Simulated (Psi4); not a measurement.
Geometry relaxation of InH2 (part 1 of 4)

The run: geometry relaxation of InH2, multiplicity 2. Method and program: PBE0/def2-SVP, UKS, dispersion D4, core potentials def2 (Psi4 1.11).

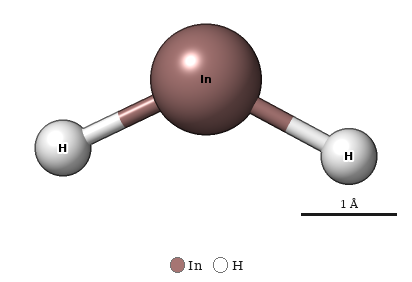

The input geometry (ball-and-stick view, seen at a tilt). Sticks mark near contacts.

Input (h2in.py):
```python
import psi4

psi4.set_memory('1600 MB')
psi4.set_num_threads(1)
psi4.set_output_file('run.log', False)

with open('h2in.xyz') as f:
    atoms = ''.join(f.readlines()[2:])
mol = psi4.geometry('0 2\n' + atoms + 'symmetry c1')

options = {'basis': 'def2-SVP', 'reference': 'uks', 'geom_maxiter': 50}
psi4.set_options(options)

E, wfn = psi4.optimize("PBE0-D4", molecule=mol, return_wfn=True)
print(f'total energy {E:.8f} hartree = {E * 27.211386:.5f} eV')
print(mol.to_string(dtype='xyz', units='Angstrom'))
for k, v in sorted(psi4.core.scalar_variables().items()):
    print(f'{k:45s} {v:18.10f}')
```

File h2in.xyz:
```
3
H2In
In     0.131900     1.363900    -0.010600
H      0.673500     2.081500    -1.468800
H     -0.259400     2.195500     1.435000
```

Run on 1 thread of AMD EPYC (Zen 3), 32 GiB of memory available, shared host.

Launched with:
```bash
python h2in.py
```

What the program printed:
```
:01:14:27,64 WARNING  [psi4.optking:38] Some dependencies such as QCElemental have not yet finished migration to pydantic v2. If issues are encountered please downgrade pydantic or upgrade QCElemental as appropriate
    			-----------------------------------------

    			 OPTKING 3.0: for geometry optimizations

    			        with contributions from

    			-----------------------------------------

		 -- Optimization Parameters --
	GEOM_MAXITER                   =              50
	ALG_GEOM_MAXITER               =              50
	PRINT                          =               1
	OPT_TYPE                       =             MIN
	STEP_TYPE                      =             RFO
	PROGRAM                        =            PSI4
	STEEPEST_DESCENT_TYPE          =         OVERLAP
	CONJUGATE_GRADIENT_TYPE        =        FLETCHER
	OPT_COORDINATES                =        INTERNAL
	RFO_FOLLOW_ROOT                =           False
	RFO_ROOT                       =               0
	ACCEPT_SYMMETRY_BREAKING       =           False
	DYNAMIC_LVL                    =               0
	DYNAMIC_LVL_MAX                =               0
	IRC_STEP_SIZE                  =             0.2
	IRC_DIRECTION                  =         FORWARD
	IRC_POINTS                     =              20
	IRC_MODE                       =          NORMAL
	IRC_CONVERGENCE                =            -0.7
	INTRAFRAG_STEP_LIMIT           =             0.5
	INTRAFRAG_STEP_LIMIT_MIN       =           0.001
	INTRAFRAG_STEP_LIMIT_MAX       =             1.0
	INTERFRAG_STEP_LIMIT           =             0.5
	INTERFRAG_STEP_LIMIT_MIN       =           0.001
	INTERFRAG_STEP_LIMIT_MAX       =             1.0
	ENSURE_BT_CONVERGENCE          =           False
	SIMPLE_STEP_SCALING            =           False
	CONSECUTIVE_BACKSTEPS          =               0
	RFO_NORMALIZATION_MAX          =             100
	RSRFO_ALPHA_MAX                =     100000000.0
	PRINT_TRAJECTORY_XYZ_FILE      =           False
	WRITE_TRAJECTORY               =           False
	FROZEN_DISTANCE                =
	FROZEN_BEND                    =
gradient() will perform analytic gradient computation.

   => Loading Basis Set <=

    Name: DEF2-SVP
    Role: ORBITAL
    Keyword: BASIS

    !!!  WARNING: ECP capability is in beta. Please check occupations closely.  !!!

   => PBE0-D4(BJ,EEQ)ATM: Empirical Dispersion <=

        a1 =       0.400856
        a2 =       5.029288
       alp =      16.000000
        s6 =       1.000000
        s8 =       1.200655
        s9 =       1.000000
        ga =       3.000000
        gc =       2.000000
        wf =       6.000000

         ---------------------------------------------------------
                                   SCF
                              UKS Reference
                        1 Threads,   1525 MiB Core
         ---------------------------------------------------------

  ==> Geometry <==

    Molecular point group: c1
    Full point group: Cs

    Geometry (in Angstrom), charge = 0, multiplicity = 2:

       Center              X                  Y                   Z               Mass
    ------------   -----------------  -----------------  -----------------  -----------------
         IN          -0.000503702173    -0.013407501854     0.000000000000   114.903878776000
         H            1.553693663748     0.707077132099     0.000000000000     1.007825032230
         H           -1.496265705888     0.821535393345    -0.000000000000     1.007825032230

  Running in c1 symmetry.

  Rotational constants: A =     14.05017  B =      3.59122  C =      2.86016 [cm^-1]
  Rotational constants: A = 421213.54290  B = 107662.07448  C =  85745.53702 [MHz]
  Nuclear repulsion =   13.147596369482608

  Charge       = 0
  Multiplicity = 2
  Electrons    = 23
  Nalpha       = 12
  Nbeta        = 11

  ==> Algorithm <==

  SCF Algorithm Type is DF.
  DIIS enabled.
  MOM disabled.
  Fractional occupation disabled.
  Guess Type is SAD.
  Energy threshold   = 1.00e-08
  Density threshold  = 1.00e-08
  Integral threshold = 1.00e-12

  ==> Primary Basis <==

  Basis Set: DEF2-SVP
    Blend: DEF2-SVP
    Number of shells: 16
    Number of basis functions: 36
    Number of Cartesian functions: 38
    Spherical Harmonics?: true
    Max angular momentum: 2

  Core potential: DEF2-SVP
    Number of shells: 4
    Number of ECP primitives: 18
    Number of ECP core electrons: 28
    Max angular momentum: 3

  ==> DFT Potential <==

   => LibXC <=

    Version 7.1.2

   => Composite Functional: PBE0-D4BJEEQATM <=

    PBE0-d4bjeeqatm Hyb-GGA Exchange-Correlation Functional

    Deriv               =              1
    GGA                 =           TRUE
    Meta                =          FALSE

    Exchange Hybrid     =           TRUE
    MP2 Hybrid          =          FALSE

   => Exchange Functionals <=

    0.7500   Perdew, Burke & Ernzerhof

   => Exact (HF) Exchange <=

    0.2500               HF

   => Correlation Functionals <=

    1.0000   Perdew, Burke & Ernzerhof

 [-0.00866434 -0.00623621  0.00000000]
 [ 0.00818447 -0.00687499  0.00000000]]
	   0.101294   0.000000   0.000000
	   0.000000   0.101306   0.000000
	   0.000000   0.000000   0.160000

	         Geometry (au)                                       Gradient (au)
  -0.0009518592  -0.0253365065   0.0000000000		   0.0004795391   0.0131023663  -0.0000000039
   2.9360555073   1.3361821292   0.0000000000		  -0.0086643410  -0.0062362125   0.0000000020
  -2.8275323950   1.5524768958  -0.0000000000		   0.0081844654  -0.0068749914   0.0000000020

	        --- Internal Coordinate Step in ANG or DEG, aJ/ANG or AJ/DEG ---
	-------------------------------------------------------------------------------
	           Coordinate      Previous         Force          Change          New
	           ----------      --------        ------          ------        ------
	               R(1,2)       1.71308        0.08636        0.05350       1.76658
	               R(1,3)       1.71302        0.08647        0.05357       1.76659
	             B(2,1,3)     125.95831       -0.00050       -2.29723     123.66107
	-------------------------------------------------------------------------------

	                            ===> Fragment 1 <==

	 Z (Atomic Numbers)          Masses                          Geom
	      49.000000            114.903879        -0.00354252 -0.09546951  0.00000000
	       1.000000             1.007825          2.99643067  1.36902025  0.00000000
	       1.000000             1.007825         -2.88531690  1.58977178 -0.00000000

	 - Coordinate -           - BOHR/RAD -       - ANG/DEG -
	 R(1,2)           =         3.338348           1.766578
	 R(1,3)           =         3.338362           1.766585
	 B(2,1,3)         =         2.158293         123.661074

	                                 ==> Convergence Check <==

	Measures of convergence in internal coordinates in au.

	Criteria marked as inactive (o), active & met (*), and active & unmet ( ).

	----------------------------------------------------------------------------------------------~
	   Step    Total Energy     Delta E     Max Force     RMS Force      Max Disp      RMS Disp   ~
	----------------------------------------------------------------------------------------------~
	  Convergence Criteria     1.00e-06 *    3.00e-04 *             o    1.20e-03 *             o~
	----------------------------------------------------------------------------------------------~
	     1    -191.26091979   -1.91e+02      1.05e-02      9.35e-03 o    1.01e-01      8.58e-02 o  ~
	----------------------------------------------------------------------------------------------

 [ 0.00077393 -0.00132118  0.00000000]
 [-0.00087204 -0.00125872  0.00000000]]

 	   0.107286   0.006007   0.021317
	   0.006007   0.107327   0.021344
	   0.021317   0.021344   0.143269

	   0.107286   0.006007   0.021317
	   0.006007   0.107327   0.021344
	   0.021317   0.021344   0.143269

	         Geometry (au)                                       Gradient (au)
  -0.0010188523  -0.0271501077   0.0000000000		   0.0000975401   0.0025648287  -0.0000000000
   2.9989543421   1.4373396576   0.0000000000		   0.0007739340  -0.0013211844   0.0000000000
  -2.8827932300   1.6580911818  -0.0000000000		  -0.0008720389  -0.0012587170   0.0000000000

	Current energy:      -191.2621621241
	Energy change for the previous step:
		Actual       :        -0.0012423347
		Projected    :        -0.0011916585

	        --- Internal Coordinate Step in ANG or DEG, aJ/ANG or AJ/DEG ---
	-------------------------------------------------------------------------------
	           Coordinate      Previous         Force          Change          New
	           ----------      --------        ------          ------        ------
	               R(1,2)       1.76658       -0.00097        0.00315       1.76972
	               R(1,3)       1.76659       -0.00099        0.00314       1.76973
	             B(2,1,3)     123.66107       -0.00039       -2.13101     121.53007
	-------------------------------------------------------------------------------

	                            ===> Fragment 1 <==

	 Z (Atomic Numbers)          Masses                          Geom
	      49.000000            114.903879        -0.00245518 -0.06535953  0.00000000
	       1.000000             1.007825          2.97505946  1.45736879  0.00000000
	       1.000000             1.007825         -2.85746202  1.67627147 -0.00000000

	 - Coordinate -           - BOHR/RAD -       - ANG/DEG -
	 R(1,2)           =         3.344293           1.769724
	 R(1,3)           =         3.344300           1.769727
	 B(2,1,3)         =         2.121100         121.530066

	                                 ==> Convergence Check <==

	Measures of convergence in internal coordinates in au.

	Criteria marked as inactive (o), active & met (*), and active & unmet ( ).

	----------------------------------------------------------------------------------------------
	   Step    Total Energy     Delta E     Max Force     RMS Force      Max Disp      RMS Disp
	----------------------------------------------------------------------------------------------
	  Convergence Criteria     1.00e-06 *    3.00e-04 *             o    1.20e-03 *             o
	----------------------------------------------------------------------------------------------
	     2    -191.26216212   -1.24e-03      5.08e-03      2.94e-03 o    3.72e-02      2.20e-02 o  ~
	----------------------------------------------------------------------------------------------

 [ 0.00067078 -0.00039687  0.00000000]
 [-0.00069933 -0.00034515  0.00000000]]

 	   0.104972   0.003687   0.009455
	   0.003687   0.105003   0.009458
	   0.009455   0.009458   0.082164

	   0.104972   0.003687   0.009455
	   0.003687   0.105003   0.009458
	   0.009455   0.009458   0.082164

	         Geometry (au)                                       Gradient (au)
  -0.0010559949  -0.0281381824   0.0000000000		   0.0000278829   0.0007244056  -0.0000000000
   2.9764586470   1.4945901364   0.0000000000		   0.0006707829  -0.0003968710   0.0000000000
  -2.8560628383   1.7134928102  -0.0000000000		  -0.0006993263  -0.0003451464   0.0000000000

	Current energy:      -191.2622941050
	Energy change for the previous step:
		Actual       :        -0.0001319809
		Projected    :        -0.0000938032

	        --- Internal Coordinate Step in ANG or DEG, aJ/ANG or AJ/DEG ---
	-------------------------------------------------------------------------------
	           Coordinate      Previous         Force          Change          New
	           ----------      --------        ------          ------        ------
	               R(1,2)       1.76972       -0.00346       -0.00083       1.76889
	               R(1,3)       1.76973       -0.00346       -0.00084       1.76889
	             B(2,1,3)     121.53007       -0.00017       -1.50253     120.02754
	-------------------------------------------------------------------------------

	                            ===> Fragment 1 <==

	 Z (Atomic Numbers)          Masses                          Geom
	      49.000000            114.903879        -0.00199161 -0.05300991  0.00000000
	       1.000000             1.007825          2.95390789  1.50789054  0.00000000
	       1.000000             1.007825         -2.83257646  1.72506414 -0.00000000

	 - Coordinate -           - BOHR/RAD -       - ANG/DEG -
	 R(1,2)           =         3.342716           1.768889
	 R(1,3)           =         3.342717           1.768890
	 B(2,1,3)         =         2.094876         120.027538

	                                 ==> Convergence Check <==

	Measures of convergence in internal coordinates in au.

	Criteria marked as inactive (o), active & met (*), and active & unmet ( ).

	----------------------------------------------------------------------------------------------
	   Step    Total Energy     Delta E     Max Force     RMS Force      Max Disp      RMS Disp
	----------------------------------------------------------------------------------------------
	  Convergence Criteria     1.00e-06 *    3.00e-04 *             o    1.20e-03 *             o
	----------------------------------------------------------------------------------------------
	     3    -191.26229410   -1.32e-04      2.19e-03      1.31e-03 o    2.62e-02      1.52e-02 o  ~
	----------------------------------------------------------------------------------------------

 [ 0.00007115  0.00002026  0.00000000]
 [-0.00006951  0.00002558 -0.00000000]]

 	   0.104845   0.003560   0.008469
	   0.003560   0.104876   0.008472
	   0.008469   0.008472   0.079840

	   0.104845   0.003560   0.008469
	   0.003560   0.104876   0.008472
	   0.008469   0.008472   0.079840

	         Geometry (au)                                       Gradient (au)
  -0.0010801895  -0.0287813516   0.0000000000		  -0.0000022987  -0.0000636087   0.0000000000
   2.9548193118   1.5321190936   0.0000000000		   0.0000711466   0.0000202613   0.0000000000
  -2.8316650364   1.7492926922  -0.0000000000		  -0.0000695148   0.0000255765  -0.0000000000

	Current energy:      -191.2623238821
	Energy change for the previous step:
		Actual       :        -0.0000297771
		Projected    :        -0.0000293272

	        --- Internal Coordinate Step in ANG or DEG, aJ/ANG or AJ/DEG ---
	-------------------------------------------------------------------------------
	           Coordinate      Previous         Force          Change          New
	           ----------      --------        ------          ------        ------
	               R(1,2)       1.76889       -0.00062       -0.00036       1.76853
	               R(1,3)       1.76889       -0.00062       -0.00036       1.76853
	             B(2,1,3)     120.02754       -0.00000       -0.01623     120.01131
	-------------------------------------------------------------------------------

	                            ===> Fragment 1 <==

	 Z (Atomic Numbers)          Masses                          Geom
	      49.000000            114.903879        -0.00108229 -0.02883035  0.00000000
	       1.000000             1.007825          2.95400126  1.53217441  0.00000000
	       1.000000             1.007825         -2.83084489  1.74928637 -0.00000000

	 - Coordinate -           - BOHR/RAD -       - ANG/DEG -
	 R(1,2)           =         3.342043           1.768533
	 R(1,3)           =         3.342044           1.768533
	 B(2,1,3)         =         2.094592         120.011307

	                                 ==> Convergence Check <==

	Measures of convergence in internal coordinates in au.

	Criteria marked as inactive (o), active & met (*), and active & unmet ( ).

	----------------------------------------------------------------------------------------------
	   Step    Total Energy     Delta E     Max Force     RMS Force      Max Disp      RMS Disp
	----------------------------------------------------------------------------------------------
	  Convergence Criteria     1.00e-06 *    3.00e-04 *             o    1.20e-03 *             o
	----------------------------------------------------------------------------------------------
	     4    -191.26232388   -2.98e-05      7.54e-05 *    6.46e-05 o    6.74e-04 *    5.73e-04 o  ~
	----------------------------------------------------------------------------------------------

	                      ===> Final Convergence Report <===
```

Time and hardware: the Psi4 run behind this (3 atoms in its input) took 12 s (wall time) on one thread of AMD EPYC 7R43 (Zen 3). The machine was shared with other jobs.
